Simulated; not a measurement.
# How the atoms sit in TiSi

TiSi, cubic, space group Fm3̄m (No. 225); a = 5.037 Å. Cell and atoms were relaxed with PBEsol.

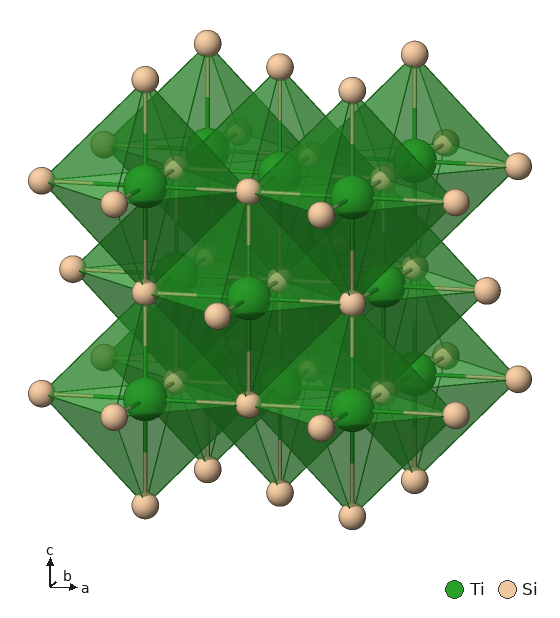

The Ti atoms sit inside the shaded polyhedra. Thin lines mark the conventional cell. Atoms beyond the cell are drawn where they complete the neighbours of those inside.

Each Ti has six Si neighbours, 2.52 Å away, at the corners of a regular octahedron. The TiSi₆ octahedra share edges and corners with one another. Each Si is bound to six Ti. The bonds link all atoms into one three-dimensional net.

With 4 formula units in a cell of 127.8 Å³ the density is 3.95 g/cm³. The structure was constructed for the calculation and doesn't come from an experiment.

Cost of the run (cell relaxation, PBEsol, TiSi, 2 atoms, k-mesh 12×12×12, cutoff 420 eV): 1.9 s of wall time on 4 threads of Arm Neoverse V2, shared host.
